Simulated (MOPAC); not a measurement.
# Run report: CH₈Ge₂S, property calculation

CH₈Ge₂S, computed with PM7, closed shell, dispersion built in, COSMO solvent (MOPAC 23.2.5).

The geometry comes from this level: GFN2-xTB.

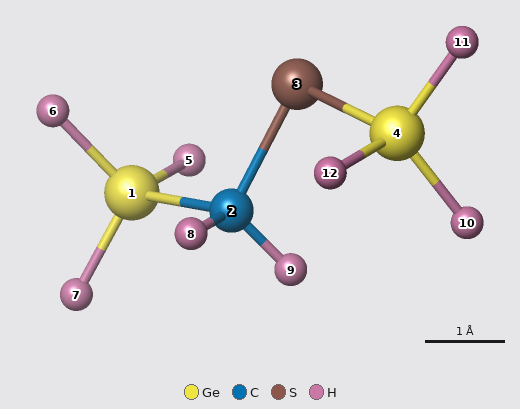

Figure 1. The input geometry (ball-and-stick view, seen at a tilt; atoms are numbered from 1 in the order of the input). Sticks mark near contacts. Bond lengths as drawn: C–Ge 1.97 Å, C–H 1.09 Å, C–S 1.83 Å, Ge–H 1.49 to 1.51 Å and Ge–S 2.19 Å.

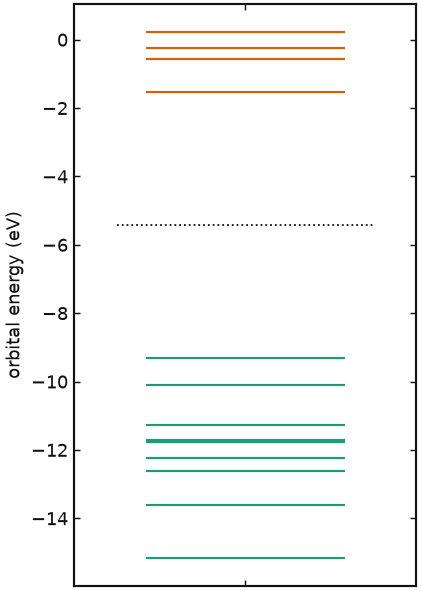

Figure 2. Orbital energies near the frontier; the dotted line parts filled from empty levels, and levels within 0.02 eV of each other stand side by side. Highest filled −9.32 eV, lowest empty −1.52 eV, 7.80 eV apart.

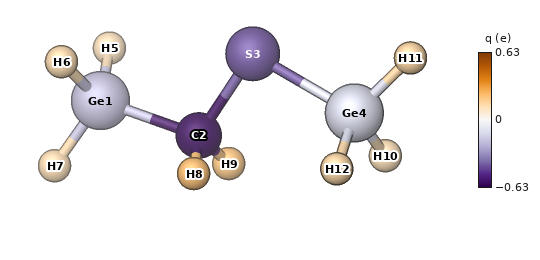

Figure 3. Mulliken charges, as the colour of each atom (ball-and-stick view, seen at a tilt; atoms are numbered from 1 in the order of the input). By element: Ge −0.21 to −0.12, C −0.60, S −0.43 and H +0.14 to +0.24 e.

The input that produced these results follows, with the program's output.

The input (calc.mop)
```
CHARGE=0 MULLIK DISP ENPART EPS=5 1SCF VECTORS RSOLV=1.3 NSPA=162 SINGLET PM7 AUX(PRECISION=6) THREADS=1


Ge   0.000000  1    0.000000  1    0.000000  1     0   0   0
C    1.968346  1    0.000000  1    0.000000  1     1   0   0
S    1.834425  1  107.948522  1    0.000000  1     2   1   0
Ge   2.192271  1   97.519431  1  179.667897  1     3   2   1
H    1.488862  1  109.920941  1   60.048906  1     1   2   3
H    1.488797  1  109.903170  1  299.972624  1     1   2   3
H    1.497290  1  109.609217  1  180.037459  1     1   2   3
H    1.090058  1  111.221633  1  119.292112  1     2   1   3
H    1.090060  1  111.229186  1  240.701701  1     2   1   3
H    1.505810  1  110.101024  1   58.868726  1     4   3   2
H    1.494093  1  109.352889  1  179.984952  1     4   3   2
H    1.505791  1  110.049079  1  301.058432  1     4   3   2
```

File mol.sdf
```

     RDKit          3D

 12 11  0  0  0  0  0  0  0  0999 V2000
   -0.6081    2.2947    0.1709 Ge  0  0  0  0  0  4  0  0  0  0  0  0
   -0.4878    0.3466   -0.0837 C   0  0  0  0  0  0  0  0  0  0  0  0
    1.2314   -0.1681    0.2965 S   0  0  0  0  0  0  0  0  0  0  0  0
    0.9769   -2.3139   -0.0734 Ge  0  0  0  0  0  4  0  0  0  0  0  0
    0.3433    2.9854   -0.7426 H   0  0  0  0  0  0  0  0  0  0  0  0
   -0.2717    2.6436    1.5786 H   0  0  0  0  0  0  0  0  0  0  0  0
   -2.0006    2.7557   -0.1296 H   0  0  0  0  0  0  0  0  0  0  0  0
   -1.1685   -0.1814    0.5842 H   0  0  0  0  0  0  0  0  0  0  0  0
   -0.7188    0.0679   -1.1119 H   0  0  0  0  0  0  0  0  0  0  0  0
    0.5200   -2.5443   -1.4896 H   0  0  0  0  0  0  0  0  0  0  0  0
    2.2737   -3.0153    0.1688 H   0  0  0  0  0  0  0  0  0  0  0  0
   -0.0899   -2.8708    0.8317 H   0  0  0  0  0  0  0  0  0  0  0  0
  2  1  1  0
  3  2  1  0
  4  3  1  0
  5  1  1  0
  6  1  1  0
  7  1  1  0
  8  2  1  0
  9  2  1  0
 10  4  1  0
 11  4  1  0
 12  4  1  0
M  END
$$$$
```

Launch command:
```bash
obabel mol.sdf -omopin -xk "CHARGE=0 MULLIK DISP ENPART EPS=5 1SCF VECTORS RSOLV=1.3 NSPA=162 SINGLET PM7 AUX(PRECISION=6) THREADS=1" -O calc.mop
mopac calc.mop
```

The program's output
```
MOPAC v23.2.5
PM7 CALCULATION RESULTS

 *  PM7        - The PM7 Hamiltonian to be used
 *  SINGLET    - SPIN STATE DEFINED AS A SINGLET
 *
 *
 *
 *                 CHARGE ON SYSTEM = 0
 *
 *
 *
 *  EPS=5      - USE COSMO IMPLICIT SOLVATION MODEL
 *  RSOLV=  1.300
 *  NSPA=  162
 *  1SCF       - DO 1 SCF AND THEN STOP
 *  THREADS=1  - MULTI-THREADING NOT USED
 *  AUX        - OUTPUT AUXILIARY INFORMATION
 *  ENPART     - ENERGY TO BE PARTITIONED INTO COMPONENTS
 *  VECTORS    - FINAL EIGENVECTORS TO BE PRINTED
 *  DISP       - PRINT DISPERSION AND HYDROGEN BOND ENERGIES
 *  MULLIK     - THE MULLIKEN ANALYSIS TO BE PERFORMED
CHARGE=0 MULLIK DISP ENPART EPS=5 1SCF VECTORS RSOLV=1.3 NSPA=162 SINGLET PM7 AUX(PRECISION=6) THREADS=1

  ATOM    CHEMICAL      BOND LENGTH      BOND ANGLE     TWIST ANGLE
 NUMBER    SYMBOL       (ANGSTROMS)      (DEGREES)       (DEGREES)
   (I)                     NA:I           NB:NA:I       NC:NB:NA:I       NA    NB    NC
     1      Ge          0.00000000  *    0.0000000  *    0.0000000  *     0     0     0
     2       C          1.96834600  *    0.0000000  *    0.0000000  *     1     0     0
     3       S          1.83442500  *  107.9485220  *    0.0000000  *     2     1     0
     4      Ge          2.19227100  *   97.5194310  *  179.6678970  *     3     2     1
     5       H          1.48886200  *  109.9209410  *   60.0489060  *     1     2     3
     6       H          1.48879700  *  109.9031700  *  -60.0273760  *     1     2     3
     7       H          1.49729000  *  109.6092170  * -179.9625410  *     1     2     3
     8       H          1.09005800  *  111.2216330  *  119.2921120  *     2     1     3
     9       H          1.09006000  *  111.2291860  * -119.2982990  *     2     1     3
    10       H          1.50581000  *  110.1010240  *   58.8687260  *     4     3     2
    11       H          1.49409300  *  109.3528890  *  179.9849520  *     4     3     2
    12       H          1.50579100  *  110.0490790  *  -58.9415680  *     4     3     2

          CARTESIAN COORDINATES

    NO.       ATOM           X           Y           Z

     1        Ge          0.0000      0.0000      0.0000
     2         C          1.9683      0.0000      0.0000
     3         S          2.5336      1.7452      0.0000
     4        Ge          4.6897      1.3483      0.0126
     5         H         -0.5073      0.6989     -1.2128
     6         H         -0.5068      0.6994      1.2127
     7         H         -0.5025     -1.4105      0.0009
     8         H          2.3629     -0.4972      0.8862
     9         H          2.3631     -0.4972     -0.8861
    10         H          5.0730      0.5335     -1.1943
    11         H          5.4318      2.6451      0.0140
    12         H          5.0586      0.5393      1.2279

           Empirical Formula: C H8 Ge2 S  =    12 atoms

      MOLECULAR POINT GROUP   :   Cs

 SINGLET STATE CALCULATION

      RHF CALCULATION, NO. OF DOUBLY OCCUPIED LEVELS = 13

 -------------------------------------------------------------------------------
 CHARGE=0 MULLIK DISP ENPART EPS=5 1SCF VECTORS RSOLV=1.3 NSPA=162 SINGLET PM7 AUX(PRECISION=6) THREADS=1

     1SCF WAS SPECIFIED, SO BFGS WAS NOT USED
     SCF FIELD WAS ACHIEVED

                              PM7 CALCULATION

          FINAL HEAT OF FORMATION =         27.97443 KCAL/MOL =     117.04500 KJ/MOL

          TOTAL ENERGY            =     -13432.63463 KCAL/MOL = ELECTRONIC ENERGY + CORE-CORE REPULSION + SOLVATION ENERGY
          ENERGY OF ATOMS         =      13460.93118 KCAL/MOL
                              SUM =         28.29655 KCAL/MOL
          DISPERSION ENERGY       =         -0.32212 KCAL/MOL
                              SUM =         27.97443 KCAL/MOL = FINAL HEAT OF FORMATION

          VAN DER WAALS AREA      =        160.56 SQUARE ANGSTROMS

          TOTAL ENERGY            =       -582.49417 EV
          ELECTRONIC ENERGY       =       -848.89278 EV
          CORE-CORE REPULSION     =        266.39861 EV

          DIELECTRIC ENERGY       =         -0.24197 EV
          COSMO AREA              =        160.56 SQUARE ANGSTROMS
          COSMO VOLUME            =        160.38 CUBIC ANGSTROMS

          IONIZATION POTENTIAL    =          9.317017 EV
          HOMO LUMO ENERGIES (EV) =         -9.317 -1.519
          NO. OF FILLED LEVELS    =         13
          MOLECULAR WEIGHT        =        197.3142         POINT GROUP:  Cs

          MOLECULAR DIMENSIONS (Angstroms)

            Atom       Atom       Distance
            H    11    H     7     7.18771
            H     6    H    10     4.07748
            H     5    H    12     3.89801

          SCF CALCULATIONS        =          2

          WALL-CLOCK TIME         =      0.023 SECONDS
          COMPUTATION TIME        =      0.023 SECONDS

  ATOM    CHEMICAL      BOND LENGTH      BOND ANGLE     TWIST ANGLE
 NUMBER    SYMBOL       (ANGSTROMS)      (DEGREES)       (DEGREES)
   (I)                     NA:I           NB:NA:I       NC:NB:NA:I       NA    NB    NC
     1      Ge          0.00000000  *    0.0000000  *    0.0000000  *     0     0     0
     2       C          1.96834600  *    0.0000000  *    0.0000000  *     1     0     0
     3       S          1.83442500  *  107.9485220  *    0.0000000  *     2     1     0
     4      Ge          2.19227100  *   97.5194310  *  179.6678970  *     3     2     1
     5       H          1.48886200  *  109.9209410  *   60.0489060  *     1     2     3
     6       H          1.48879700  *  109.9031700  *  -60.0273760  *     1     2     3
     7       H          1.49729000  *  109.6092170  * -179.9625410  *     1     2     3
     8       H          1.09005800  *  111.2216330  *  119.2921120  *     2     1     3
     9       H          1.09006000  *  111.2291860  * -119.2982990  *     2     1     3
    10       H          1.50581000  *  110.1010240  *   58.8687260  *     4     3     2
    11       H          1.49409300  *  109.3528890  *  179.9849520  *     4     3     2
    12       H          1.50579100  *  110.0490790  *  -58.9415680  *     4     3     2

                             CARTESIAN COORDINATES

   1   Ge        0.000000000     0.000000000     0.000000000
   2    C        1.968346000     0.000000000     0.000000000
   3    S        2.533646779     1.745150455     0.000000000
   4   Ge        4.689666046     1.348320066     0.012597696
   5    H       -0.507289814     0.698851986    -1.212836758
   6    H       -0.506833505     0.699355722     1.212657363
   7    H       -0.502495183    -1.410452085     0.000922130
   8    H        2.362921444    -0.497158159     0.886211277
   9    H        2.363056117    -0.497229307    -0.886113844
  10    H        5.072953080     0.533475204    -1.194291966
  11    H        5.431780695     2.645076699     0.014003387
  12    H        5.058565825     0.539320297     1.227850288

           Empirical Formula: C H8 Ge2 S  =    12 atoms

      MOLECULAR POINT GROUP   :   Cs

                EIGENVECTORS

   Root No.       5         6         7         8         9        10        11        12

                 1 a"      5 a'      6 a'      2 a"      7 a'      3 a"      8 a'      9 a'

               -15.169   -13.612   -12.621   -12.245   -11.776   -11.718   -11.270   -10.095

  S  Ge    1   -0.0001   -0.0363   -0.0148   -0.0000   -0.0060   -0.0002    0.0161    0.0549
  Px Ge    1    0.0000    0.1762    0.3642   -0.0012   -0.2327   -0.0035    0.2565    0.2867
  Py Ge    1    0.0000    0.3496    0.0234   -0.0001    0.6150    0.0064    0.2395    0.0665
  Pz Ge    1    0.2639   -0.0003    0.0004   -0.2424   -0.0072    0.6648    0.0010    0.0001
  S   C    2   -0.0001    0.0842    0.1024   -0.0005   -0.0101   -0.0003   -0.0296    0.0468
  Px  C    2   -0.0001   -0.1604   -0.3889    0.0012    0.2903    0.0044   -0.3345   -0.3350
  Py  C    2    0.0002    0.4985   -0.0772   -0.0004   -0.1445   -0.0011   -0.3395    0.1232
  Pz  C    2    0.7126   -0.0001    0.0001   -0.0911    0.0032   -0.2718   -0.0007   -0.0014
  S   S    3   -0.0002   -0.1263    0.0661   -0.0001   -0.0528   -0.0007    0.1406   -0.2091
  Px  S    3   -0.0006   -0.3647   -0.1448   -0.0004    0.1363    0.0014   -0.0381    0.5710
  Py  S    3   -0.0000   -0.3647    0.2586    0.0002    0.0423   -0.0004    0.4787   -0.2594
  Pz  S    3    0.2462   -0.0002    0.0011    0.2292    0.0004    0.0004   -0.0003    0.0053
  x2  S    3   -0.0001   -0.0710    0.0325   -0.0001    0.0126   -0.0001    0.0832    0.0892
  xz  S    3   -0.0039   -0.0002    0.0000    0.0334    0.0000    0.0097   -0.0001    0.0010
  z2  S    3    0.0000   -0.0403    0.0213    0.0003   -0.0039   -0.0001    0.0642   -0.0731
  yz  S    3   -0.0353   -0.0000    0.0001    0.0027   -0.0001    0.0153    0.0000   -0.0000
  xy  S    3   -0.0000    0.0577    0.0327   -0.0002   -0.0161   -0.0002   -0.0457    0.0116
  S  Ge    4   -0.0009    0.0704    0.0231   -0.0001   -0.0018   -0.0000    0.0027    0.0818
  Px Ge    4   -0.0018    0.2490    0.2188   -0.0053   -0.0676   -0.0018   -0.0366   -0.5061
  Py Ge    4   -0.0006   -0.1907    0.5433   -0.0010    0.2292    0.0025   -0.4044    0.0716
  Pz Ge    4    0.1287    0.0022    0.0032    0.6996   -0.0029    0.2008   -0.0002   -0.0036
  S   H    5   -0.1184    0.0408   -0.0915    0.1438    0.2883   -0.4228    0.0342   -0.0197
  S   H    6    0.1182    0.0407   -0.0910   -0.1432    0.2792    0.4290    0.0356   -0.0193
  S   H    7   -0.0000   -0.2721   -0.1122    0.0003   -0.3930   -0.0036   -0.2442   -0.1100
  S   H    8    0.3924   -0.1512   -0.0257   -0.0453    0.1145   -0.1561    0.0187   -0.1085
  S   H    9   -0.3926   -0.1512   -0.0257    0.0458    0.1110    0.1587    0.0194   -0.1068
  S   H   10   -0.0635    0.1505   -0.1540   -0.4142   -0.1066   -0.1256    0.1783   -0.0851
  S   H   11   -0.0013    0.0193    0.4286   -0.0022    0.1318    0.0012   -0.3068   -0.1082
  S   H   12    0.0627    0.1509   -0.1504    0.4158   -0.1090    0.1236    0.1771   -0.0859

   Root No.      13        14        15        16        17        18        19        20

                 4 a"     10 a'     11 a'     12 a'     13 a'      5 a"     14 a'      6 a"

                -9.317    -1.519    -0.566    -0.233     0.232     0.339     0.407     0.412

  S  Ge    1   -0.0004    0.0380   -0.0405    0.1125    0.0211    0.0001    0.0142   -0.0006
  Px Ge    1   -0.0017    0.1153   -0.2210    0.6417    0.2387    0.0003    0.1097   -0.0055
  Py Ge    1   -0.0005   -0.0107   -0.0093    0.0010    0.0428   -0.0003   -0.0114    0.0003
  Pz Ge    1   -0.0075   -0.0000    0.0000   -0.0001   -0.0000   -0.0079    0.0002    0.0034
  S   C    2   -0.0002   -0.0321   -0.0591   -0.2615   -0.0969   -0.0001   -0.0688    0.0032
  Px  C    2    0.0018   -0.0155   -0.2339    0.4336    0.2446    0.0001    0.0732   -0.0041
  Py  C    2   -0.0004   -0.0817   -0.2870   -0.0382    0.0264   -0.0001   -0.0343    0.0013
  Pz  C    2   -0.1447   -0.0000    0.0000    0.0000    0.0001    0.0026    0.0003    0.0084
  S   S    3    0.0003    0.1459    0.0767   -0.0189    0.0067   -0.0002   -0.0374    0.0016
  Px  S    3   -0.0057    0.5513   -0.1633   -0.0931   -0.0140    0.0001   -0.0551    0.0023
  Py  S    3    0.0017   -0.1910   -0.4379   -0.0537    0.0115   -0.0003   -0.0688    0.0026
  Pz  S    3    0.9378    0.0033   -0.0002   -0.0003    0.0001   -0.0489   -0.0005   -0.0088
  x2  S    3   -0.0005   -0.1046    0.5719   -0.0260    0.7069   -0.0047   -0.1366    0.0031
  xz  S    3    0.0317   -0.0017    0.0010    0.0003    0.0037    0.9797   -0.0100   -0.0001
  z2  S    3    0.0004    0.1362    0.2959    0.0702   -0.2066    0.0092    0.8487   -0.0363
  yz  S    3    0.0224    0.0003   -0.0006   -0.0009    0.0046    0.0071    0.0440    0.9963
  xy  S    3   -0.0001    0.0186   -0.3907   -0.4888    0.5365    0.0028    0.4368   -0.0225
  S  Ge    4   -0.0001   -0.1797    0.0017    0.0124   -0.0129    0.0001    0.0172   -0.0007
  Px Ge    4    0.0016    0.7055    0.0216   -0.0645    0.1060   -0.0009   -0.1608    0.0065
  Py Ge    4   -0.0004   -0.1219   -0.0285   -0.0238    0.0393    0.0003    0.0478   -0.0019
  Pz Ge    4   -0.1565    0.0045    0.0002   -0.0004    0.0005    0.1067   -0.0022   -0.0251
  S   H    5   -0.0014    0.0377   -0.0420    0.1217    0.0390   -0.0100    0.0314    0.0030
  S   H    6    0.0013    0.0376   -0.0419    0.1218    0.0389    0.0104    0.0308   -0.0059
  S   H    7    0.0007   -0.0457   -0.0700    0.1251    0.1220   -0.0003    0.0089   -0.0009
  S   H    8   -0.1079   -0.0181   -0.0030   -0.0497    0.0080    0.0182   -0.0055    0.0405
  S   H    9    0.1090   -0.0176   -0.0030   -0.0496    0.0075   -0.0183   -0.0088   -0.0400
  S   H   10    0.1579   -0.1079   -0.0399   -0.0233    0.0166    0.1124    0.0470   -0.0271
  S   H   11    0.0002   -0.1093    0.0662    0.0717   -0.0936    0.0000    0.0175   -0.0007
  S   H   12   -0.1579   -0.1080   -0.0399   -0.0232    0.0167   -0.1124    0.0493    0.0234

              NET ATOMIC CHARGES AND DIPOLE CONTRIBUTIONS

  ATOM NO.   TYPE          CHARGE      No. of ELECS.   s-Pop       p-Pop       d-Pop
    1         Ge          -0.151637        4.1516     0.98448     3.16716
    2          C          -0.464008        4.4640     1.07870     3.38531
    3          S          -0.284328        6.2843     1.90842     4.28185     0.09405
    4         Ge          -0.117260        4.1173     0.99190     3.12536
    5          H           0.104883        0.8951     0.89512
    6          H           0.105001        0.8950     0.89500
    7          H           0.113873        0.8861     0.88613
    8          H           0.188101        0.8119     0.81190
    9          H           0.188069        0.8119     0.81193
   10          H           0.104341        0.8957     0.89566
   11          H           0.108761        0.8912     0.89124
   12          H           0.104204        0.8958     0.89580
 DIPOLE           X         Y         Z       TOTAL
 POINT-CHG.     0.907    -2.189     0.018     2.369
 HYBRID         0.220    -0.400    -0.000     0.457
 SUM            1.127    -2.589     0.017     2.823

          ATOMIC ORBITAL ELECTRON POPULATIONS

     Atom    s        px        py        pz      x^2-y^2     xz        z^2       yz        xy
    1 Ge   0.98448   0.88540   1.14073   1.14103
    2  C   1.07870   1.16211   1.00117   1.22203
    3  S   1.90842   1.18236   1.11404   1.98545   0.04657   0.00447   0.02417   0.00398   0.01486
    4 Ge   0.99190   0.85991   1.12382   1.14163
    5  H   0.89512
    6  H   0.89500
    7  H   0.88613
    8  H   0.81190
    9  H   0.81193
   10  H   0.89566
   11  H   0.89124
   12  H   0.89580

            For more detail of energy partitioning, add keyword 'LARGE'

                    Total contribution from hydrogen bonds:         0.000 disp.:   -0.322 Tot:    -0.322 kcal/mol

***  SUMMARY OF ENERGY PARTITION  ***
 ---------------------------------------
     ONE-CENTER TERMS

 ELECTRON-NUCLEAR  (ONE-ELECTRON)         -798.3175 EV
 ELECTRON-ELECTRON (TWO-ELECTRON)          321.9722 EV

 TOTAL OF ONE-CENTER TERMS                -476.3453 EV
 ---------------------------------------
     TWO-CENTER TERMS

 RESONANCE ENERGY                          -99.4024 EV
 EXCHANGE ENERGY                           -42.3999 EV

 EXCHANGE + RESONANCE ENERGY:             -141.8023 EV

 ELECTRON-ELECTRON REPULSION              1260.8889 EV
 ELECTRON-NUCLEAR ATTRACTION             -2564.8739 EV
 NUCLEAR-NUCLEAR REPULSION                1339.8804 EV

 TOTAL ELECTROSTATIC INTERACTION            35.8954 EV

 GRAND TOTAL OF TWO-CENTER TERMS          -105.9069 EV
 ---------------------------------------
 ETOT (EONE + ETWO)                       -582.2522 EV

           MULLIKEN POPULATION ANALYSIS

        MULLIKEN POPULATIONS AND CHARGES

      NO.  ATOM   POPULATION      CHARGE
        1   Ge     4.206827     -0.206827
        2    C     4.601713     -0.601713
        3    S     6.426023     -0.426023
        4   Ge     4.117318     -0.117318
        5    H     0.857055      0.142945
        6    H     0.856905      0.143095
        7    H     0.843834      0.156166
        8    H     0.761779      0.238221
        9    H     0.761771      0.238229
       10    H     0.857983      0.142017
       11    H     0.850616      0.149384
       12    H     0.858173      0.141827

 *                    *
 * JOB ENDED NORMALLY *
 *                    *

 TOTAL JOB TIME:             0.04 SECONDS

 == MOPAC DONE ==
```

Results in brief

| quantity | value |
| --- | --- |
| outcome | converged |
| total energy | −21.406266 hartree |
| dispersion energy | −0.000513 hartree |
| heat of formation | 27.97 kcal/mol |
| basis functions | 29 |
| HOMO | −9.32 eV |
| LUMO | −1.52 eV |
| dipole moment | 2.82 D |
| hardware | 1 thread of Arm Neoverse N1, 16 GiB of memory available, shared host |
| peak memory | 0.12 GiB |

Notes

Settings chosen away from the usual ones: eps; nspa; rsolv. MOPAC's energies along a path are heats of formation.
